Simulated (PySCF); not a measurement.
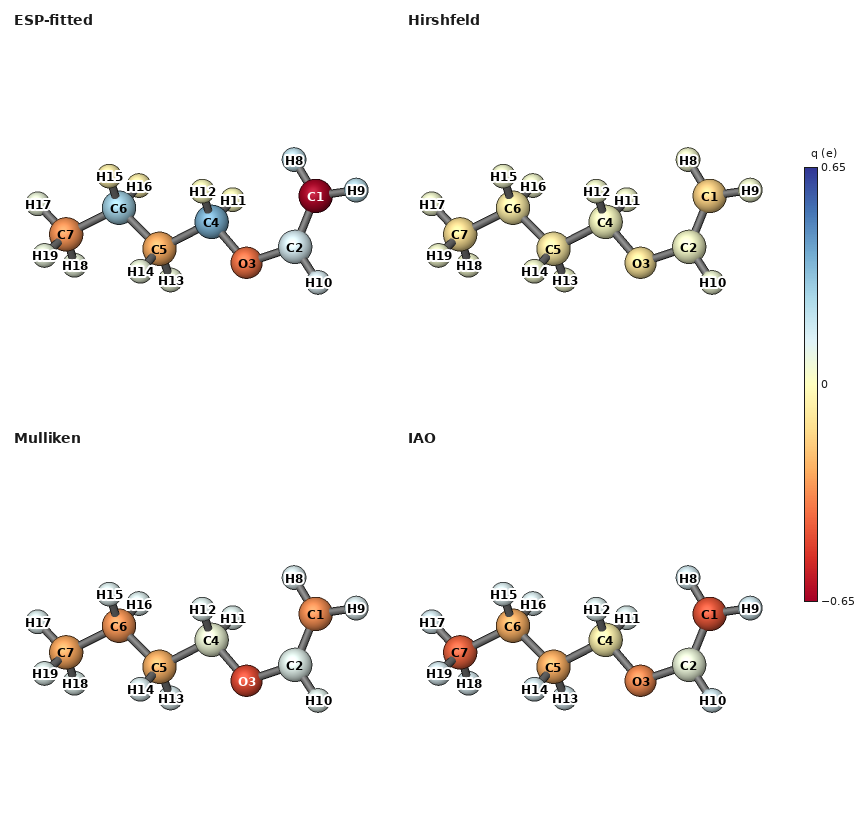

Atomic charges of one calculation by 4 schemes, on one colour scale. The geometry was computed by an optimisation with PBE0-D3(BJ)/def2-SVP. No frequency run is at hand to confirm it as a minimum. Computed with PBE0/pcSseg-1 (PySCF 2.14.0).

**On which atom do the schemes disagree most?**

On C6 (from −0.30 to 0.28 e).

List the charges (e), one line for each set of equivalent atoms. Atoms whose distances differ by more than 0.02 Å in this geometry are listed apart.

| atom | ESP-fitted | Hirshfeld | Mulliken | IAO |
| --- | --- | --- | --- | --- |
| C1 | −0.63 | −0.16 | −0.32 | −0.43 |
| C2 | 0.14 | 0.03 | 0.11 | 0.07 |
| O3 | −0.37 | −0.10 | −0.46 | −0.32 |
| C4 | 0.37 | 0.01 | 0.06 | −0.04 |
| C5 | −0.26 | −0.07 | −0.24 | −0.25 |
| C6 | 0.28 | −0.06 | −0.30 | −0.24 |
| C7 | −0.31 | −0.11 | −0.27 | −0.41 |
| H8 | 0.20 | 0.04 | 0.13 | 0.14 |
| H9 | 0.21 | 0.04 | 0.12 | 0.16 |
| H10 | 0.13 | 0.05 | 0.11 | 0.16 |
| H11 | 0.00 | 0.04 | 0.11 | 0.12 |
| H12 | 0.00 | 0.04 | 0.11 | 0.12 |
| H13 | 0.07 | 0.04 | 0.13 | 0.14 |
| H14 | 0.07 | 0.04 | 0.13 | 0.14 |
| H15 | −0.05 | 0.04 | 0.12 | 0.13 |
| H16 | −0.05 | 0.04 | 0.12 | 0.13 |
| H17 | 0.07 | 0.04 | 0.12 | 0.14 |
| H18 | 0.07 | 0.04 | 0.11 | 0.13 |
| H19 | 0.07 | 0.04 | 0.11 | 0.13 |

Cost: the PBE0/pcSseg-1 NMR shielding run behind this (19 atoms in its input) took 21 s of wall time on one thread (processor not recorded).
